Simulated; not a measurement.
Run report: HfH3SCl3O, geometry relaxation (part 1 of 2)

System: HfH3SCl3O.
Method: RKS B3LYP-D4/def2-SVP.

The input holds or restrains some coordinates. It belongs to a series of runs on one base structure; here: pulled along the bonds that form and break, towards end B. Figures and captions count atoms from 1; the log counts them from 0 in places.

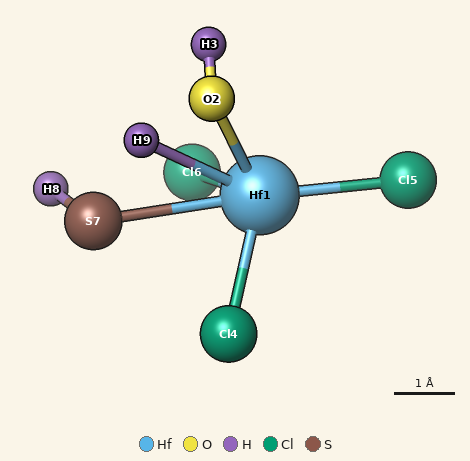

Figure 1. The structure as given in the input (ball-and-stick view, seen at a tilt; atoms are numbered from 1 in the order of the input). Sticks mark near contacts.

Input file
```yaml
crystal:
  periodic: [false, false, false]
  atoms:
    - { symbol: Hf, position_ang: [0.0, 0.0, 0.0] }
    - { symbol: O, position_ang: [0.0, 0.0, 2.42] }
    - { symbol: H, position_ang: [-0.9095, -0.2814, 2.7571] }
    - { symbol: Cl, position_ang: [2.3764, 0.0, -0.8392] }
    - { symbol: Cl, position_ang: [-1.1869, 2.0563, -0.8392] }
    - { symbol: Cl, position_ang: [-1.1869, -2.0563, -0.8392] }
    - { symbol: S, position_ang: [1.4875, -2.2588, 0.8987] }
    - { symbol: H, position_ang: [0.7024, -3.4121, 0.7815] }
    - { symbol: H, position_ang: [0.7562, -1.1483, 2.1622] }
basis:
  gaussian: { orbitals: def2-SVP }
hamiltonian:
  xc: b3lyp
  dispersion: d4
relax:
  f_tol: 0.15
  max_steps: 25
  restrain:
    - { distance: [0, 6], at: 2.55, k: 30.0 }
    - { distance: [8, 1], at: 1.01, k: 30.0 }
    - { distance: [0, 1], at: 3.27, k: 30.0 }
    - { distance: [8, 6], at: 2.6, k: 30.0 }
output:
  orbitals: {}
```

Hardware: 4 threads of AMD EPYC (Zen 3), 32 GiB of memory available, shared host.

Command:
```bash
dft run input.yaml --threads 4 --pin off --max-ram 5120MiB --backend cpu --events-out ev --progress --plain --runs-dir out
```

Output
```
The last accepted step is kept in [file] (removed where the run ends without a failure and the disk answers)
Engine: dft, x86_64-unknown-linux-gnu
Functional definition: B3LYP
  parameter a0 = 0.2
  parameter ax = 0.72
  parameter ac = 0.81
  exchange = (1 - a0 - ax)*slater_x + ax*b88_x + a0*exact_x
  correlation = (1 - ac)*vwn_rpa_c + ac*lyp_c
1340 factors; integrals over basis functions are off by at most 3.0e-4 eV
mean field evaluation 1: about -51789.3606 eV, gradient 5.7e1 eV
mean field evaluation 2: about -51630.4701 eV, gradient 2.5e2 eV
mean field evaluation 4: about -51796.3151 eV, gradient 1.4e1 eV
mean field evaluation 8: about -51796.9258 eV, gradient 4.3e-1 eV
mean field evaluation 16: about -51796.9264 eV, gradient 1.1e-4 eV
mean field -51796.92640418 eV, -1903.5019361359 hartree, gradient 2.9e-5 eV, S^2 0.000000; 0 other end points of the search recorded, 0 dependent functions left out
the calculation of the forces begins
reference -51796.92675545 eV, -1903.5019490450 hartree; 45, 45 occupied and 88, 88 virtual orbitals, 1340 factors
relax step   1: F+E_penalty+E_count = -51797.42314151 eV  Δ(F+E_penalty+E_count) = +0.000e0 eV  max|allowed force component| = 2.509e0 eV/Å  E_restraint = 23.25180902 eV  max|allowed force component, restraints' pulls added| = 2.344e1 eV/Å  Δτ_max = 0.0000 Å  (31 SCF iters, accepted)
  distance Hf 0 - S 6 = 2.8500 Å
  distance H 8 - O 1 = 1.3989 Å
  distance Hf 0 - O 1 = 2.4200 Å
  distance H 8 - S 6 = 1.8342 Å
these checks for a lower state are left out or cut short: starts, cluster_reference, orbital_swaps, neighbouring_geometries, increment
1340 factors; integrals over basis functions are off by at most 4.5e-4 eV
mean field -51796.96506233 eV, -1903.5033567969 hartree, gradient 1.7e-5 eV, S^2 0.000000; 0 other end points of the search recorded, 0 dependent functions left out
[... from here on the field's lines of each further geometry are left out, up to the last ...]
relax step   2: F+E_penalty+E_count = -51797.45291637 eV  Δ(F+E_penalty+E_count) = -2.977e-2 eV  max|allowed force component| = 2.824e0 eV/Å  E_restraint = 9.15511460 eV  max|allowed force component, restraints' pulls added| = 1.501e1 eV/Å  Δτ_max = 0.1949 Å  (38 SCF iters, accepted)
relax step   3: F+E_penalty+E_count = -51797.77253414 eV  Δ(F+E_penalty+E_count) = -3.196e-1 eV  max|allowed force component| = 1.941e0 eV/Å  E_restraint = 2.23554895 eV  max|allowed force component, restraints' pulls added| = 6.934e0 eV/Å  Δτ_max = 0.1948 Å  (39 SCF iters, accepted)
relax step   4: F+E_penalty+E_count = -51798.37807815 eV  Δ(F+E_penalty+E_count) = -6.055e-1 eV  max|allowed force component| = 1.177e0 eV/Å  E_restraint = 0.13146339 eV  max|allowed force component, restraints' pulls added| = 2.028e0 eV/Å  Δτ_max = 0.1949 Å  (37 SCF iters, accepted)
relax step   5: F+E_penalty+E_count = -51798.81646666 eV  Δ(F+E_penalty+E_count) = -4.384e-1 eV  max|allowed force component| = 1.146e0 eV/Å  E_restraint = 0.01464539 eV  max|allowed force component, restraints' pulls added| = 1.128e0 eV/Å  Δτ_max = 0.1908 Å  (35 SCF iters, accepted)
relax step   6: F+E_penalty+E_count = -51799.14188913 eV  Δ(F+E_penalty+E_count) = -3.254e-1 eV  max|allowed force component| = 1.566e0 eV/Å  E_restraint = 0.00950683 eV  max|allowed force component, restraints' pulls added| = 1.400e0 eV/Å  Δτ_max = 0.1932 Å  (38 SCF iters, accepted)
relax step   7: F+E_penalty+E_count = -51799.38793339 eV  Δ(F+E_penalty+E_count) = -2.460e-1 eV  max|allowed force component| = 1.261e0 eV/Å  E_restraint = 0.00912596 eV  max|allowed force component, restraints' pulls added| = 7.505e-1 eV/Å  Δτ_max = 0.1953 Å  (36 SCF iters, accepted)
relax step   8: F+E_penalty+E_count = -51799.54718445 eV  Δ(F+E_penalty+E_count) = -1.593e-1 eV  max|allowed force component| = 9.723e-1 eV/Å  E_restraint = 0.01154665 eV  max|allowed force component, restraints' pulls added| = 4.348e-1 eV/Å  Δτ_max = 0.1999 Å  (31 SCF iters, accepted)
relax step   9: F+E_penalty+E_count = -51799.64241951 eV  Δ(F+E_penalty+E_count) = -9.524e-2 eV  max|allowed force component| = 6.644e-1 eV/Å  E_restraint = 0.01318915 eV  max|allowed force component, restraints' pulls added| = 1.701e-1 eV/Å  Δτ_max = 0.1998 Å  (36 SCF iters, accepted)
relax step  10: F+E_penalty+E_count = -51799.67159688 eV  Δ(F+E_penalty+E_count) = -2.918e-2 eV  max|allowed force component| = 6.527e-1 eV/Å  E_restraint = 0.01545045 eV  max|allowed force component, restraints' pulls added| = 4.217e-1 eV/Å  Δτ_max = 0.1967 Å  (36 SCF iters, accepted)
relax step  11: F+E_penalty+E_count = -51799.71168040 eV  Δ(F+E_penalty+E_count) = -4.008e-2 eV  max|allowed force component| = 6.605e-1 eV/Å  E_restraint = 0.01407418 eV  max|allowed force component, restraints' pulls added| = 1.619e-1 eV/Å  Δτ_max = 0.1996 Å  (36 SCF iters, accepted)
relax step  12: F+E_penalty+E_count = -51799.67495861 eV  Δ(F+E_penalty+E_count) = +3.672e-2 eV  max|allowed force component| = 1.879e0 eV/Å  E_restraint = 0.01791746 eV  max|allowed force component, restraints' pulls added| = 1.841e0 eV/Å  Δτ_max = 0.1908 Å  (30 SCF iters, rejected (line search))
relax step  13: F+E_penalty+E_count = -51799.73553230 eV  Δ(F+E_penalty+E_count) = -2.385e-2 eV  max|allowed force component| = 6.501e-1 eV/Å  E_restraint = 0.01492708 eV  max|allowed force component, restraints' pulls added| = 1.632e-1 eV/Å  Δτ_max = 0.0951 Å  (30 SCF iters, accepted)
relax step  14: F+E_penalty+E_count = -51799.75400832 eV  Δ(F+E_penalty+E_count) = -1.848e-2 eV  max|allowed force component| = 6.640e-1 eV/Å  E_restraint = 0.01337940 eV  max|allowed force component, restraints' pulls added| = 3.427e-1 eV/Å  Δτ_max = 0.0977 Å  (31 SCF iters, accepted)
relax step  15: F+E_penalty+E_count = -51799.78175399 eV  Δ(F+E_penalty+E_count) = -2.775e-2 eV  max|allowed force component| = 8.816e-1 eV/Å  E_restraint = 0.00982549 eV  max|allowed force component, restraints' pulls added| = 5.734e-1 eV/Å  Δτ_max = 0.1463 Å  (31 SCF iters, accepted)
relax step  16: F+E_penalty+E_count = -51799.81444425 eV  Δ(F+E_penalty+E_count) = -3.269e-2 eV  max|allowed force component| = 1.021e0 eV/Å  E_restraint = 0.00903222 eV  max|allowed force component, restraints' pulls added| = 6.847e-1 eV/Å  Δτ_max = 0.1995 Å  (31 SCF iters, accepted)
relax step  17: F+E_penalty+E_count = -51799.81543818 eV  Δ(F+E_penalty+E_count) = -9.939e-4 eV  max|allowed force component| = 1.602e0 eV/Å  E_restraint = 0.00767325 eV  max|allowed force component, restraints' pulls added| = 1.594e0 eV/Å  Δτ_max = 0.1961 Å  (36 SCF iters, accepted)
relax step  18: F+E_penalty+E_count = -51799.91643726 eV  Δ(F+E_penalty+E_count) = -1.010e-1 eV  max|allowed force component| = 8.471e-1 eV/Å  E_restraint = 0.01836804 eV  max|allowed force component, restraints' pulls added| = 2.162e-1 eV/Å  Δτ_max = 0.2000 Å  (36 SCF iters, accepted)
relax step  19: F+E_penalty+E_count = -51799.95141667 eV  Δ(F+E_penalty+E_count) = -3.498e-2 eV  max|allowed force component| = 7.690e-1 eV/Å  E_restraint = 0.01848171 eV  max|allowed force component, restraints' pulls added| = 9.678e-2 eV/Å  Δτ_max = 0.2000 Å  (31 SCF iters, accepted)
relax step  20: F+E_penalty+E_count = -51799.89256435 eV  Δ(F+E_penalty+E_count) = +5.885e-2 eV  max|allowed force component| = 2.096e0 eV/Å  E_restraint = 0.01449494 eV  max|allowed force component, restraints' pulls added| = 2.062e0 eV/Å  Δτ_max = 0.1954 Å  (30 SCF iters, rejected (line search))
relax step  21: F+E_penalty+E_count = -51799.95651074 eV  Δ(F+E_penalty+E_count) = -5.094e-3 eV  max|allowed force component| = 9.543e-1 eV/Å  E_restraint = 0.01852898 eV  max|allowed force component, restraints' pulls added| = 2.159e-1 eV/Å  Δτ_max = 0.0953 Å  (30 SCF iters, accepted)
relax step  22: F+E_penalty+E_count = -51799.95849644 eV  Δ(F+E_penalty+E_count) = -1.986e-3 eV  max|allowed force component| = 9.516e-1 eV/Å  E_restraint = 0.01746435 eV  max|allowed force component, restraints' pulls added| = 2.709e-1 eV/Å  Δτ_max = 0.0869 Å  (31 SCF iters, accepted)
relax step  23: F+E_penalty+E_count = -51799.95766407 eV  Δ(F+E_penalty+E_count) = +8.324e-4 eV  max|allowed force component| = 8.314e-1 eV/Å  E_restraint = 0.01733311 eV  max|allowed force component, restraints' pulls added| = 2.906e-1 eV/Å  Δτ_max = 0.1027 Å  (31 SCF iters, rejected (line search))
the calculation of the forces begins
reference -51799.48644822 eV, -1903.5960160192 hartree; 45, 45 occupied and 88, 88 virtual orbitals, 1341 factors
relax step  24: F+E_penalty+E_count = -51799.96271610 eV  Δ(F+E_penalty+E_count) = -4.220e-3 eV  max|allowed force component| = 8.693e-1 eV/Å  E_restraint = 0.01831810 eV  max|allowed force component, restraints' pulls added| = 7.889e-2 eV/Å  Δτ_max = 0.0514 Å  (32 SCF iters, accepted)
  distance Hf 0 - S 6 = 2.5273 Å
  distance H 8 - O 1 = 0.9883 Å
  distance Hf 0 - O 1 = 3.2549 Å
  distance H 8 - S 6 = 2.6026 Å
1341 factors; integrals over basis functions are off by at most 8.8e-4 eV
mean field evaluation 192: about -51799.4509 eV, gradient 1.4e-1 eV
```

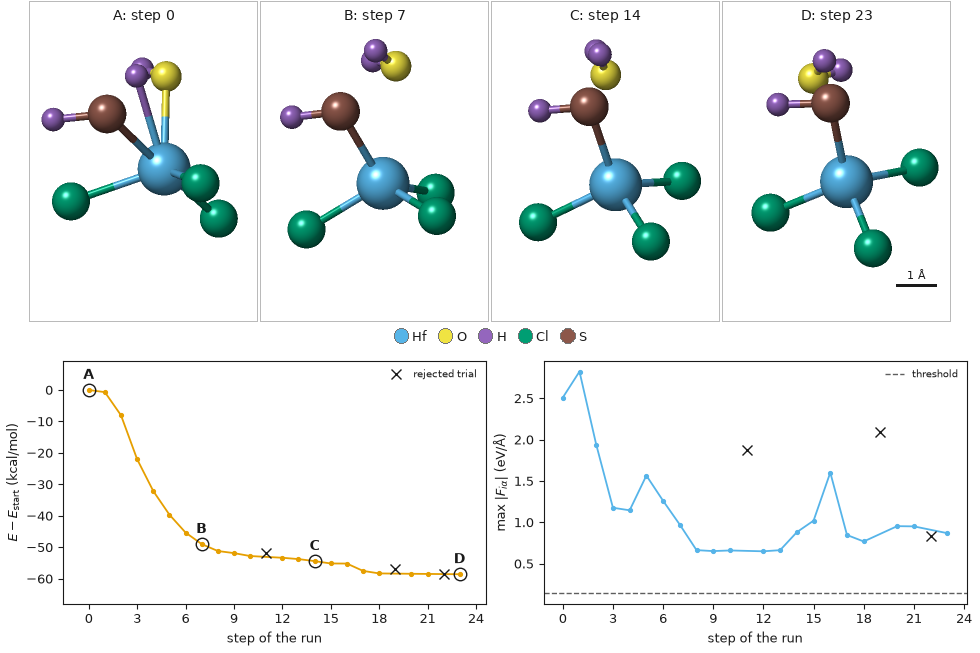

Figure 2. Frames of the restrained relaxation (ball-and-stick view, seen at a tilt) above the curves, on which the letters mark them (the first geometry is step 0 here and step 1 in the log).

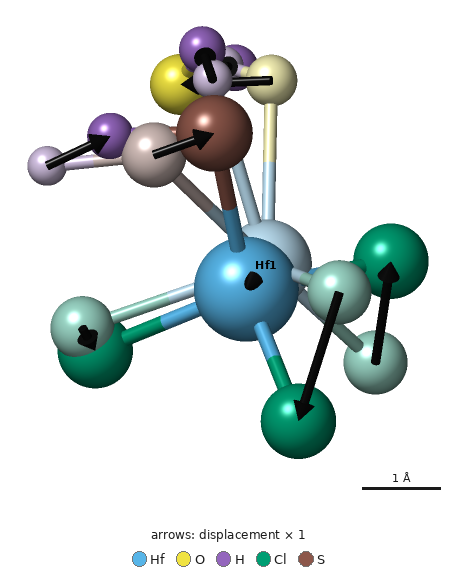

Figure 3. Start (faint) and end (solid) with the displacements as black arrows, at true length (ball-and-stick view, seen at a tilt). The two geometries are laid on each other by the best rigid fit. The atom that moves furthest after the best rigid fit is Cl4 (1.75 Å). Largest moves by element: Cl 1.75 Å, O 1.27 Å, H 0.92 Å, S 0.85 Å, Hf 0.82 Å. Distances before and after: Hf1–O2 2.420 → 3.255 Å, Hf1–H9 2.562 → 3.255 Å, O2–H9 1.399 → 0.988 Å, Hf1–S7 2.850 → 2.527 Å. New bonds form: O2–H9 (1.40 → 0.99 Å). Bonds break: Hf1–O2 (2.42 → 3.25 Å). Among the angles that change: Cl5–Hf1–S7 176.6° → 110.8°, Cl6–Hf1–S7 72.8° → 113.2°, Cl4–Hf1–S7 67.2° → 104.9°. After 23 geometry steps the energy has fallen by 58.6 kcal/mol. The largest force component goes from 2.5 to 0.87 eV/Å. The line search rejected the trial steps at points 11, 19, 22 (counted from 0) and went back. (Atoms are counted from 1 in the order of the input.)

```
mean field -51799.48609661 eV, -1903.5960030977 hartree, gradient 8.0e-6 eV, S^2 0.000000; 1 other end points of the search recorded, 0 dependent functions left out
the calculation of the forces begins
reference -51799.48644822 eV, -1903.5960160192 hartree; 45, 45 occupied and 88, 88 virtual orbitals, 1341 factors
Total energy: -51799.96306771 eV, -1903.6135314624 hartree
Atom 0 at     0.472554    -0.462137    -0.467754 Å, force     0.214601    -0.370210     0.816274 eV/Å
Atom 1 at    -0.913322    -0.890999     2.445944 Å, force     0.869333     0.023950    -0.161180 eV/Å
Atom 2 at    -1.138509    -0.029073     2.829064 Å, force     0.030177    -0.069587    -0.040199 eV/Å
Atom 3 at     1.728706    -0.214790    -2.422078 Å, force    -0.005541    -0.001055     0.007524 eV/Å
Atom 4 at     0.091292     1.736891     0.280013 Å, force     0.003327    -0.014352    -0.005787 eV/Å
Atom 5 at    -1.419198    -1.693831    -1.088132 Å, force     0.011276    -0.004650     0.002945 eV/Å
Atom 6 at     1.988402    -1.703495     1.128591 Å, force    -0.384233     0.291407    -0.462980 eV/Å
Atom 7 at     1.199680    -2.809867     1.090552 Å, force     0.017814     0.025723    -0.008661 eV/Å
Atom 8 at     0.029596    -1.033299     2.705701 Å, force    -0.756753     0.118775    -0.147935 eV/Å
Dipole moment:    -0.036995     0.031696     0.393613 e Å
```

Trajectory as extended XYZ (Å, eV, eV/Å), 24 frames, from step=1 to step=24
```
9
Properties=species:S:1:pos:R:3:forces:R:3 step=1 energy=-51797.42314
Hf    0.0000    0.0000    0.0000    1.2369  -1.8072   0.3508
O     0.0000    0.0000    2.4200   -0.7230  -1.4345  -2.5093
H    -0.9095   -0.2814    2.7571    1.5296   0.3529  -0.3597
Cl    2.3764    0.0000   -0.8392   -1.9582   1.1314   0.1883
Cl   -1.1869    2.0563   -0.8392    0.8836  -1.5844   0.7276
Cl   -1.1869   -2.0563   -0.8392    0.1464   2.1072   0.2563
S     1.4875   -2.2588    0.8987   -0.7173   0.1846   1.2245
H     0.7024   -3.4121    0.7815    0.1793   1.0965   0.4988
H     0.7562   -1.1483    2.1622   -0.5775  -0.0465  -0.3774
9
Properties=species:S:1:pos:R:3:forces:R:3 step=2 energy=-51797.45292
Hf    0.0568   -0.0849   -0.1562    0.9400  -1.4167   0.8517
O     0.0303   -0.0393    2.5697    0.8933  -2.2564  -2.8239
H    -0.9103   -0.2843    2.7610    0.9557  -0.1799   0.0844
Cl    2.3599    0.0142   -0.8413   -1.0299   1.1825  -0.3631
Cl   -1.1745    2.0342   -0.8306    0.9078  -1.6056   0.6363
Cl   -1.1885   -2.0364   -0.8398   -0.2934   1.4049  -0.2598
S     1.5014   -2.2770    0.7756   -0.7072   0.1487   0.9408
H     0.6998   -3.4060    0.7857    0.1145   0.7949   0.2186
H     0.6643   -1.0212    2.2779   -1.7809   1.9277   0.7150
9
Properties=species:S:1:pos:R:3:forces:R:3 step=3 energy=-51797.77253
Hf    0.1142   -0.1737   -0.2814    0.2584  -0.5409   1.1236
O     0.0538   -0.0715    2.6868    0.1205  -0.6562  -1.9406
H    -0.9008   -0.2944    2.7676    0.7769  -0.2647   0.1984
Cl    2.3559    0.0366   -0.8564    0.1420   1.1850  -0.7822
Cl   -1.1565    2.0031   -0.8196    0.9603  -1.6890   0.5985
Cl   -1.2010   -2.0217   -0.8527   -0.8521   0.5113  -0.6698
S     1.4954   -2.2804    0.6659   -0.4474   0.1146   0.7251
H     0.7000   -3.3962    0.7858   -0.0158   0.6194   0.0783
H     0.5782   -0.9024    2.4059   -0.9427   0.7205   0.6687
9
Properties=species:S:1:pos:R:3:forces:R:3 step=4 energy=-51798.37808
Hf    0.1855   -0.2946   -0.4046    0.0995  -0.0758   0.8911
O     0.0372   -0.0514    2.7762   -0.5779   0.7019  -1.0386
H    -0.8999   -0.3123    2.8222    0.3229  -0.1258   0.2212
Cl    2.4074    0.1624   -0.9725   -0.0160   0.5972  -0.6068
Cl   -1.0647    1.8403   -0.7642    0.6549  -1.1768   0.4619
Cl   -1.3214   -2.0013   -0.9662   -0.4224   0.2557  -0.5629
S     1.4814   -2.2509    0.6359   -0.1864   0.0518   0.5322
H     0.6729   -3.3422    0.7897   -0.0934   0.4672   0.0063
H     0.5408   -0.8506    2.5853    0.2188  -0.6955   0.0955
9
Properties=species:S:1:pos:R:3:forces:R:3 step=5 energy=-51798.81647
Hf    0.2348   -0.3652   -0.4550    0.3297  -0.4205   0.9030
O     0.0009   -0.0148    2.7574    0.6759  -1.1460  -1.0810
H    -0.9089   -0.3219    2.8954    0.0767  -0.0415   0.1534
Cl    2.4042    0.2523   -1.0998   -0.1010   0.2371  -0.5053
Cl   -0.9849    1.6898   -0.6783    0.1529  -0.2874   0.3642
Cl   -1.3786   -1.9597   -1.0864   -0.0593   0.1329  -0.4461
S     1.5114   -2.2460    0.7028   -0.3881   0.0486   0.3572
H     0.6175   -3.2761    0.7989    0.0591   0.4004   0.0216
H     0.5428   -0.8590    2.6670   -0.7460   1.0764   0.2330
```

Time and hardware: the B3LYP-D4/def2-SVP relaxation behind this (9 atoms in its input) took 90 s of wall time on 4 threads of AMD EPYC 7R43 (Zen 3). The machine was shared, so the time is rough. The program was a development build.
